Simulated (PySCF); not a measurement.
**C$_{5}$H$_{8}$O$_{2}$Si (SMILES C#C/C=C/O[SiH2]OC): density, localisation and related maps**

```yaml
atoms:
  - { symbol: C, position_ang: [-4.7398, 0.0471, 0.0288] }
  - { symbol: C, position_ang: [-3.5388, 0.0235, 0.0440] }
  - { symbol: C, position_ang: [-2.1326, -0.0172, 0.0235] }
  - { symbol: C, position_ang: [-1.3891, 0.2523, 1.0967] }
  - { symbol: O, position_ang: [-0.0561, 0.2357, 1.1505] }
  - { symbol: Si, position_ang: [1.0496, -0.1007, 0.0158] }
  - { symbol: O, position_ang: [2.3672, 0.1222, 0.9146] }
  - { symbol: C, position_ang: [3.6843, -0.0268, 0.4976] }
  - { symbol: H, position_ang: [-5.7882, 0.0721, 0.0212] }
  - { symbol: H, position_ang: [-1.6621, -0.2796, -0.9133] }
  - { symbol: H, position_ang: [-1.8433, 0.5169, 2.0453] }
  - { symbol: H, position_ang: [0.9337, -1.4784, -0.4699] }
  - { symbol: H, position_ang: [0.9860, 0.8383, -1.1071] }
  - { symbol: H, position_ang: [3.8832, -1.0591, 0.1994] }
  - { symbol: H, position_ang: [3.9012, 0.6239, -0.3530] }
  - { symbol: H, position_ang: [4.3371, 0.2387, 1.3297] }
```

Geometry: GFN2-xTB.

Computed with PBE0/def2-SVPD, SCF density, gas phase in PySCF.

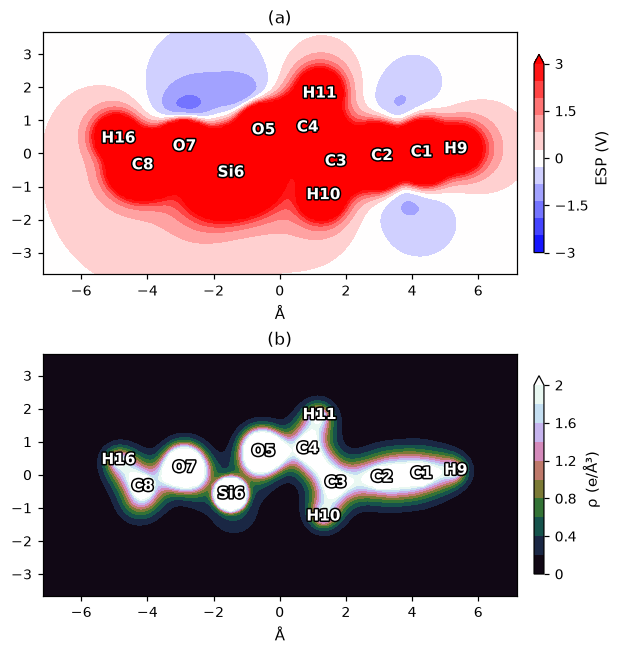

Figure 1. (a) molecular electrostatic potential; (b) electron density on the plane of atoms O5, Si6 and O7.

**What does the map show?**

The plane passes through C, O, Si and H nuclei.
C–C (1.20 Å): the density is about 2.7 e/Å³ at the midpoint.
C–O (1.33 Å): the density is about 2.4 e/Å³ at the midpoint.
Si–O (1.61 Å): ρ is about 1.2 e/Å³ halfway.
C–H (1.05 Å): ρ at the midpoint is about 2.1 e/Å³.
C–C (1.33 Å): the density is about 2.3 e/Å³ at the midpoint.
In this plane, outside the dense part of the molecule, the potential is most negative (−1.6 V) near O7.

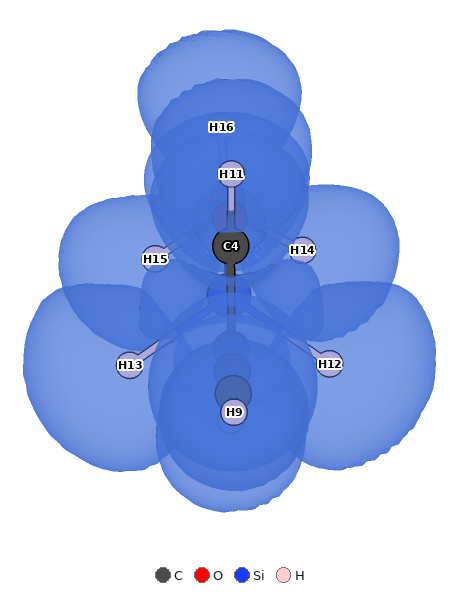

Figure 2. Isosurface of the electron localisation function at 0.75 (blue), seen at an oblique angle. Core shells and regions of very low density are left out.

**Where are the electrons localised?**

At this value the surface marks out three regions between bonded C–C atoms (shared pairs), eight regions around hydrogen nuclei and two regions on O in which the atom's valence shell and bonds are merged. Along the contacts the grid gives the following. C–C (1.20 Å): the ELF peaks at about 0.85 between the atoms: a multiple bond. C–O (1.33 Å): the ELF peaks at about 0.90 between the atoms; a polar covalent bond.

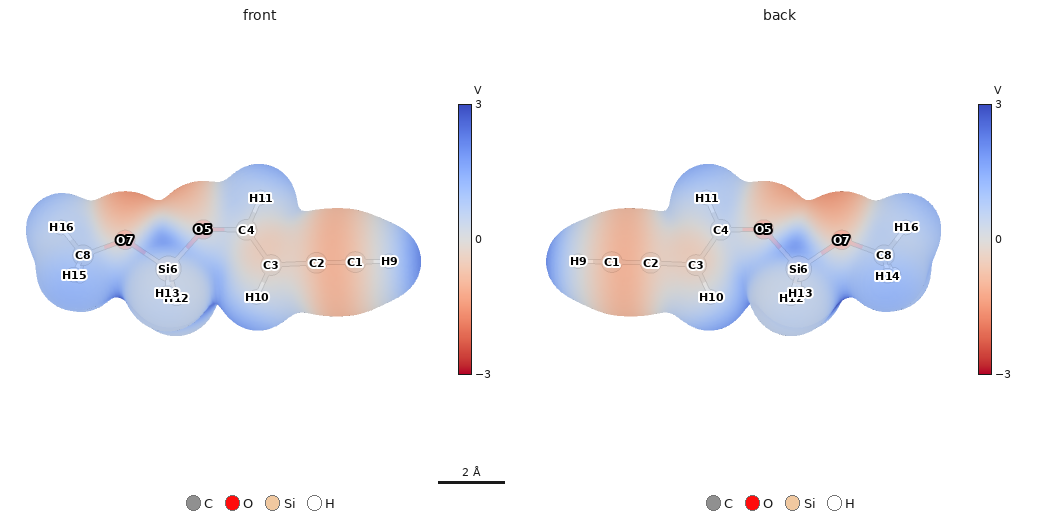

Figure 3. The molecular electrostatic potential painted on the density surface at 0.004 e/bohr³, seen from the front and from behind; the colour scale runs from red (negative) to blue (positive).

**Describe the electrostatic potential map.**

The most negative region (about −1.4 V) lies over O7, the most positive (about +2.5 V) over Si6. O7 is a likely acceptor of a hydrogen bond.

**How polar is the molecule by this calculation?**

Its dipole moment is 2.07 D.

Timing: the TDDFT PBE0/def2-SVPD run behind this (16 atoms in its input) took 47 s (wall time) on one thread of Arm Neoverse V2, with a peak memory of 0.95 GiB. The host was shared with other jobs, which can slow a run.
